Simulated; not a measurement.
# Zr2GeMo3: from a guess to a relaxed structure

Where does this trial cell of Zr2GeMo3 go when cell and atoms are let free?

Method: DFT PBE, scalar-relativistic, plane waves, PAW.

## 1. The starting structure

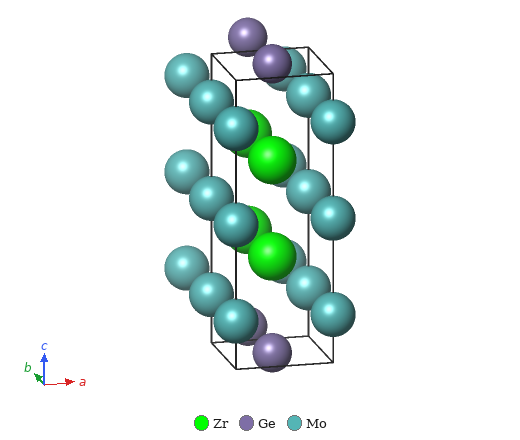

Start, viewed slightly off an axis; zirconium green, germanium purple, molybdenum teal. 1×2×1 cells are drawn. Atoms on the faces are drawn again on the opposite ones.

As a file:

```
Zr Ge Mo
1.0
     3.61075    0.00000    0.00000
     0.00000    3.61075    0.00000
     0.00000    0.00000   10.83225
Zr Ge Mo
2 1 3
Direct
  0.50000 0.50000 0.33333
  0.50000 0.50000 0.66667
  0.50000 0.50000 0.00000
  0.00000 0.00000 0.83333
  0.00000 0.00000 0.16667
  0.00000 0.00000 0.50000
```

Recipe of the guess: ordered mixture on the second sites of caesium chloride (P4/mmm, No. 123). Its size is a rough estimate.

## 2. Probe: one point on a coarse mesh

Contents of input.yaml:

```yaml
crystal:
  lattice:
    - [3.61074858, 0.0, 0.0]
    - [0.0, 3.61074858, 0.0]
    - [0.0, 0.0, 10.83224575]
  atoms:
    - { symbol: Zr, position: [0.5, 0.5, 0.33333333] }
    - { symbol: Zr, position: [0.5, 0.5, 0.66666667] }
    - { symbol: Ge, position: [0.5, 0.5, 0.0] }
    - { symbol: Mo, position: [0.0, 0.0, 0.83333333] }
    - { symbol: Mo, position: [0.0, 0.0, 0.16666667] }
    - { symbol: Mo, position: [0.0, 0.0, 0.5] }
basis:
  ecutwfc: 420
kpoints:
  mp_grid: { grid: [6, 6, 2] }
hamiltonian:
  xc: pbe
scf:
  occupations: { method: gaussian, width: 0.1 }
  lower_state_search: "off"
output:
  forces: true
  stress: true
  eigenvalues: true
```

The run is started by

```
$ dft run input.yaml --threads 1 --pin off --max-ram 2560MiB --backend cpu --events-out ev --progress --plain --runs-dir out
```

What it wrote, cut to the lines that bear on the results:

```text
[...]
SCF converged after 8 iterations
Free energy (F): -27526.442988 eV
[...]
E sigma→0 (E₀):  -27526.410184 eV
Entropy (-TS):   -0.065608 eV (-10.935 meV/atom)
Fermi energy:    12.053134 eV
[...]
--- Forces (eV/Å), atoms counted from 1 ---
  atom   1  Zr     0.00000000     0.00000000    -0.24388719
  atom   2  Zr     0.00000000     0.00000000     0.24388719
  atom   3  Ge     0.00000000    -0.00000000     0.00000000
  atom   4  Mo     0.00000000     0.00000000     0.35331355
  atom   5  Mo     0.00000000     0.00000000    -0.35331355
  atom   6  Mo    -0.00000000     0.00000000     0.00000000
[...]
--- Stress (GPa, compression-positive) ---
      -23.250412       0.000000       0.000000
        0.000000     -23.250412       0.000000
        0.000000       0.000000     -27.843038
  P = ⅓ Tr σ = -24.7813 GPa (-247.813 kbar)
--- Band table (eV; the first three rows and the last of 20) ---
[...]
```

It took 17 s on 1 thread of Arm Neoverse N1, shared host; peak memory 0.44 GiB.

Read-out: pressure -24.8 GPa, largest force 0.35 eV/Å, gap on this mesh none (metal). A guess like this is first relaxed loosely on the coarse mesh.

(Part 1 of 4 ends here.)
